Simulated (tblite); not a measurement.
**Geometry relaxation, with input and output: CH$_{7}$FSi$_{2}$ (part 1 of 2)**

The run: geometry relaxation of CH$_{7}$FSi$_{2}$, SMILES F[SiH2]C[SiH3]. Method and program: GFN2-xTB geometry optimisation, gas phase (tblite 0.8.0).

It belongs to a series of runs on one base structure; here: H on Si replaced by CH2SiH3.

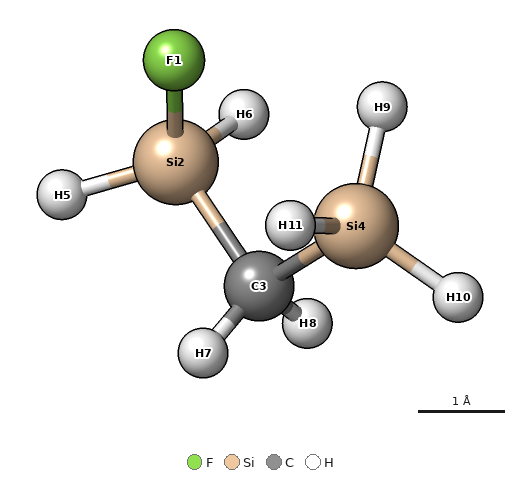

*The starting structure (ball-and-stick view, seen at a tilt; atoms are numbered from 1 in the order of the input).*

## Input file
```
{"job": {"kind": "relax", "xc": "GFN2-xTB", "basis": "xTB"}, "charge": 0, "multiplicity": 1}
F      1.081700     1.689700     0.673200
Si     1.484500     0.115100     0.209600
C     -0.000900    -0.683100    -0.584500
Si    -1.484600     0.265600     0.090000
H      2.652400     0.075900    -0.657300
H      1.696700    -0.627100     1.472400
H      0.033000    -0.607500    -1.696700
H     -0.038900    -1.739600    -0.308700
H     -1.129600     0.726400     1.458200
H     -2.637800    -0.639500     0.088800
H     -1.651100     1.426700    -0.771200
```

The first line tells a small driver script what to run in tblite; the rest is the geometry in Å.

Machine: 1 CPU thread, shared host.

Launch command:
```bash
OMP_NUM_THREADS=1 python <driver script> task.json out
```

## Output
```
step      E/eV     max force
  0    -379.49912    1.813
  1    -379.57677    1.205
  2    -379.62028    0.879
  3    -379.64179    0.818
  4    -379.69759    0.507
  5    -379.71392    0.478
  6    -379.74053    0.361
  7    -379.75031    0.300
  8    -379.75876    0.222
  9    -379.76270    0.211
 10    -379.76856    0.199
 11    -379.77422    0.230
 12    -379.77972    0.218
 13    -379.78435    0.215
 14    -379.78827    0.188
 15    -379.79196    0.184
 16    -379.79602    0.163
 17    -379.80014    0.199
 18    -379.80389    0.191
 19    -379.80663    0.161
 20    -379.80832    0.126
 21    -379.80962    0.110
 22    -379.81107    0.121
 23    -379.81262    0.110
 24    -379.81387    0.108
 25    -379.81461    0.064
 26    -379.81514    0.073
 27    -379.81582    0.086
 28    -379.81677    0.108
 29    -379.81764    0.095
 30    -379.81806    0.046
 31    -379.81821    0.033
 32    -379.81833    0.034
 33    -379.81852    0.047
 34    -379.81878    0.052
 35    -379.81904    0.041
 36    -379.81925    0.036
 37    -379.81948    0.048
 38    -379.81989    0.060
 39    -379.82071    0.095
 40    -379.82207    0.118
 41    -379.82356    0.117
 42    -379.82496    0.091
 43    -379.82616    0.097
 44    -379.82718    0.088
 45    -379.82871    0.103
 46    -379.83054    0.100
 47    -379.83255    0.119
 48    -379.83478    0.123
 49    -379.82728    0.329
 50    -379.83715    0.104
 51    -379.83839    0.090
 52    -379.83611    0.267
 53    -379.84107    0.070
 54    -379.84215    0.056
 55    -379.84266    0.150
 56    -379.84395    0.054
 57    -379.84449    0.052
 58    -379.84672    0.069
 59    -379.84734    0.064
 60    -379.84812    0.047
 61    -379.84840    0.032
 62    -379.84854    0.030
 63    -379.84864    0.032
 64    -379.84879    0.031
 65    -379.84898    0.032
 66    -379.84915    0.024
 67    -379.84924    0.016
 68    -379.84927    0.014
 69    -379.84929    0.013
 70    -379.84932    0.015
 71    -379.84939    0.026
 72    -379.84949    0.033
 73    -379.84959    0.026
 74    -379.84964    0.014
 75    -379.84966    0.014
 76    -379.84969    0.015
 77    -379.84973    0.018
 78    -379.84982    0.025
 79    -379.84994    0.030
 80    -379.85006    0.029
 81    -379.85015    0.026
 82    -379.85022    0.025
 83    -379.85030    0.025
 84    -379.85044    0.026
 85    -379.85065    0.034
 86    -379.85090    0.044
 87    -379.85111    0.038
 88    -379.85123    0.018
 89    -379.85127    0.018
 90    -379.85130    0.018
 91    -379.85134    0.018
 92    -379.85140    0.023
 93    -379.85145    0.022
 94    -379.85148    0.010
```

## Trajectory as extended XYZ (Å, eV, eV/Å), 20 of the 95 frames kept, from step=0 to step=94
```
11
Properties=species:S:1:pos:R:3:forces:R:3 step=0 energy=-379.49912
F     1.0817    1.6897    0.6732    0.7390  -1.5430  -0.5990
Si    1.4845    0.1151    0.2096    0.2780   0.7440   0.9050
C    -0.0009   -0.6831   -0.5845   -0.0840  -0.0440  -0.8770
Si   -1.4846    0.2656    0.0900   -0.3290   0.0660   0.4480
H     2.6524    0.0759   -0.6573    0.0260   0.3380   0.0750
H     1.6967   -0.6271    1.4724    0.0890   0.4440  -0.1990
H     0.0330   -0.6075   -1.6967   -0.0510  -0.2220   0.7910
H    -0.0389   -1.7396   -0.3087    0.0020   0.1900  -0.2200
H    -1.1296    0.7264    1.4582   -0.4320  -0.2090  -0.2930
H    -2.6378   -0.6395    0.0888   -0.0610   0.1240   0.0320
H    -1.6511    1.4267   -0.7712   -0.1780   0.1140  -0.0640
11
Properties=species:S:1:pos:R:3:forces:R:3 step=5 energy=-379.71392
F     1.1892    1.5874    0.6143    0.1470   0.1970  -0.0150
Si    1.5234    0.0632    0.2228    0.0340   0.1160   0.0570
C    -0.0014   -0.6576   -0.5784   -0.1490  -0.2540  -0.2850
Si   -1.5162    0.2670    0.0886   -0.0610   0.0350  -0.0140
H     2.6657    0.1461   -0.6388    0.4120   0.0380  -0.2390
H     1.7310   -0.5718    1.4975    0.1900  -0.1380   0.3350
H     0.0302   -0.6285   -1.6664    0.0140   0.1820  -0.0140
H    -0.0405   -1.7151   -0.3442   -0.1250  -0.1880   0.1380
H    -1.2120    0.7001    1.4495   -0.1810  -0.0120   0.0990
H    -2.6710   -0.6242    0.0969   -0.1340  -0.0150  -0.0440
H    -1.6931    1.4360   -0.7677   -0.1460   0.0390  -0.0190
11
Properties=species:S:1:pos:R:3:forces:R:3 step=10 energy=-379.76856
F     1.2698    1.5913    0.5864    0.0390   0.0430  -0.0050
Si    1.5645    0.0453    0.2269   -0.0720  -0.0530  -0.0960
C    -0.0018   -0.6742   -0.5779    0.0110   0.0930   0.1190
Si   -1.5393    0.2632    0.0820    0.0540  -0.0240  -0.0540
H     2.7243    0.1686   -0.6513   -0.0440  -0.1230   0.0660
H     1.7892   -0.5621    1.5371    0.0860   0.0210  -0.1190
H     0.0318   -0.6007   -1.6694    0.0280  -0.0210   0.1960
H    -0.0765   -1.7393   -0.3395    0.0100   0.1670  -0.0680
H    -1.2944    0.6840    1.4631   -0.0680  -0.0150  -0.0030
H    -2.7131   -0.6159    0.0831    0.0010   0.0070  -0.0870
H    -1.7490    1.4426   -0.7666   -0.0470  -0.0940   0.0520
11
Properties=species:S:1:pos:R:3:forces:R:3 step=15 energy=-379.79196
F     1.3326    1.6085    0.5656   -0.0060  -0.0300  -0.0250
Si    1.5802    0.0501    0.2198    0.0970   0.0080   0.0900
C    -0.0015   -0.6547   -0.5422   -0.0080   0.0550  -0.0260
Si   -1.5548    0.2531    0.0819   -0.1570   0.0500   0.0820
H     2.7502    0.1199   -0.6455   -0.0460  -0.0810  -0.0600
H     1.8626   -0.5560    1.5135    0.0170  -0.0090   0.0200
H     0.0443   -0.5757   -1.6250   -0.0130   0.0550  -0.1340
H    -0.0980   -1.7192   -0.3412    0.1080  -0.0320   0.1170
H    -1.3721    0.6678    1.4702    0.0010   0.0010   0.0640
H    -2.7347   -0.6119    0.0325   -0.0030  -0.1020  -0.0650
H    -1.8035    1.4208   -0.7557    0.0110   0.0850  -0.0640
11
Properties=species:S:1:pos:R:3:forces:R:3 step=20 energy=-379.80832
F     1.3754    1.6159    0.5456    0.0300   0.0050   0.0110
Si    1.6007    0.0505    0.2265   -0.0350   0.0020  -0.0180
C    -0.0069   -0.6201   -0.5214    0.0080   0.0050   0.0070
Si   -1.5964    0.2588    0.0932    0.1000  -0.0340  -0.0680
H     2.7528    0.0511   -0.6641   -0.0200  -0.0190  -0.0710
H     1.9228   -0.5577    1.5084   -0.0340   0.0090   0.0640
H     0.0465   -0.5429   -1.6097   -0.0630   0.0170   0.0560
H    -0.0729   -1.6886   -0.3100   -0.0090   0.0490   0.0180
H    -1.4302    0.6557    1.4950   -0.0530  -0.0310  -0.0630
H    -2.7485   -0.6452   -0.0289    0.0630  -0.0080   0.0080
H    -1.8378    1.4252   -0.7606    0.0140   0.0060   0.0560
11
Properties=species:S:1:pos:R:3:forces:R:3 step=25 energy=-379.81461
F     1.4093    1.6195    0.5390    0.0420   0.0180   0.0100
Si    1.6131    0.0499    0.2302    0.0130   0.0100  -0.0130
C    -0.0020   -0.6036   -0.5086    0.0050  -0.0160   0.0110
Si   -1.5980    0.2553    0.0841   -0.0390   0.0260   0.0320
H     2.7419    0.0146   -0.6933   -0.0290  -0.0030   0.0020
H     1.9359   -0.5496    1.5207   -0.0420   0.0400  -0.0280
H     0.0292   -0.5231   -1.5953    0.0440  -0.0340  -0.0170
H    -0.0660   -1.6683   -0.2890   -0.0220  -0.0410  -0.0240
H    -1.4761    0.6392    1.4884   -0.0120   0.0000   0.0460
H    -2.7332   -0.6643   -0.0555    0.0240  -0.0250  -0.0230
H    -1.8487    1.4331   -0.7465    0.0170   0.0250   0.0050
11
Properties=species:S:1:pos:R:3:forces:R:3 step=30 energy=-379.81806
F     1.4507    1.6287    0.5372    0.0070   0.0050  -0.0290
Si    1.6176    0.0547    0.2261   -0.0380   0.0010  -0.0010
C    -0.0033   -0.6000   -0.4993   -0.0090  -0.0010  -0.0240
Si   -1.6047    0.2595    0.0884    0.0370  -0.0270  -0.0010
H     2.7286   -0.0083   -0.7149    0.0090   0.0060   0.0070
H     1.9283   -0.5290    1.5229   -0.0010  -0.0020   0.0160
H     0.0353   -0.5246   -1.5871   -0.0030  -0.0020  -0.0020
H    -0.0713   -1.6673   -0.2854    0.0000   0.0250   0.0190
H    -1.5129    0.6270    1.5009    0.0040  -0.0070   0.0130
H    -2.7141   -0.6852   -0.0823   -0.0210   0.0070  -0.0190
H    -1.8487    1.4471   -0.7324    0.0150  -0.0050   0.0220
11
Properties=species:S:1:pos:R:3:forces:R:3 step=35 energy=-379.81904
F     1.4582    1.6334    0.5254   -0.0150   0.0080  -0.0160
Si    1.6120    0.0561    0.2258    0.0390   0.0090  -0.0070
C    -0.0043   -0.6004   -0.5050    0.0150   0.0010   0.0290
Si   -1.6010    0.2541    0.0919   -0.0340   0.0140  -0.0010
H     2.7258   -0.0081   -0.7129    0.0040  -0.0110   0.0140
H     1.9206   -0.5236    1.5266   -0.0150   0.0110  -0.0100
H     0.0354   -0.5288   -1.5927   -0.0140  -0.0120   0.0090
H    -0.0725   -1.6642   -0.2792    0.0100  -0.0190  -0.0170
H    -1.5142    0.6200    1.5063    0.0080  -0.0330  -0.0050
H    -2.7153   -0.6837   -0.0929   -0.0030   0.0130  -0.0030
H    -1.8391    1.4479   -0.7194    0.0060   0.0200   0.0060
11
Properties=species:S:1:pos:R:3:forces:R:3 step=40 energy=-379.82207
F     1.5079    1.6645    0.4559   -0.0330  -0.0370  -0.0050
Si    1.6229    0.0726    0.2193   -0.1170  -0.0110  -0.0110
C    -0.0026   -0.5916   -0.4893   -0.0560  -0.0420  -0.0450
Si   -1.6157    0.2438    0.1009    0.1080   0.0100  -0.0370
H     2.7302   -0.0513   -0.7138    0.0780  -0.0150  -0.0350
H     1.9019   -0.4837    1.5354    0.0120   0.0370   0.0240
H     0.0225   -0.5396   -1.5804    0.0120   0.0470   0.0490
H    -0.0653   -1.6564   -0.2602    0.0340   0.0070   0.0350
H    -1.5559    0.5472    1.5301   -0.0060  -0.0400   0.0250
H    -2.7237   -0.6795   -0.1662   -0.0210   0.0090   0.0100
H    -1.8169    1.4767   -0.6576   -0.0130   0.0350  -0.0090
11
Properties=species:S:1:pos:R:3:forces:R:3 step=45 energy=-379.82871
F     1.4949    1.6870    0.3619   -0.0510  -0.0420   0.0060
Si    1.6054    0.0850    0.2023    0.1000   0.0050  -0.0220
C    -0.0074   -0.6131   -0.4966    0.0420   0.0210   0.0130
Si   -1.6015    0.2367    0.1054   -0.0690  -0.0040   0.0490
H     2.7572   -0.0633   -0.6853   -0.0750  -0.0380   0.0440
H     1.8386   -0.4206    1.5501    0.0270   0.0640  -0.0120
H     0.0058   -0.5661   -1.5844    0.0270  -0.0170  -0.0520
H    -0.0446   -1.6720   -0.2413   -0.0370  -0.0100  -0.0280
H    -1.5404    0.4387    1.5555   -0.0240  -0.0160  -0.0210
H    -2.7462   -0.6312   -0.2153    0.0610   0.0560   0.0060
H    -1.7564    1.5216   -0.5784   -0.0010  -0.0190   0.0160
11
Properties=species:S:1:pos:R:3:forces:R:3 step=49 energy=-379.82728
F     1.5838    1.7421    0.1005   -0.0390  -0.2970  -0.0260
Si    1.6220    0.1210    0.1589    0.0100   0.1890   0.1590
C    -0.0059   -0.6080   -0.4664   -0.0070   0.0040  -0.0590
Si   -1.6158    0.2130    0.1423   -0.1280   0.1070   0.0700
H     2.7857   -0.2268   -0.6514   -0.0690   0.0200   0.0150
H     1.7823   -0.1945    1.5755    0.0600   0.0690  -0.0440
H    -0.0162   -0.5894   -1.5588    0.0040  -0.0610   0.0540
H    -0.0236   -1.6600   -0.1703   -0.0170   0.0630  -0.1130
H    -1.6823    0.1230    1.6207    0.0010   0.0560  -0.3240
H    -2.7545   -0.5308   -0.4467    0.1760   0.1230   0.1190
H    -1.6701    1.6130   -0.3304    0.0090  -0.2720   0.1470
```

Time and hardware: the GFN2-xTB geometry optimisation behind this (11 atoms in its input) took 0.43 s of wall time on one thread of Arm Neoverse V1, with a peak memory of 0.18 GiB. The machine was shared with other jobs.
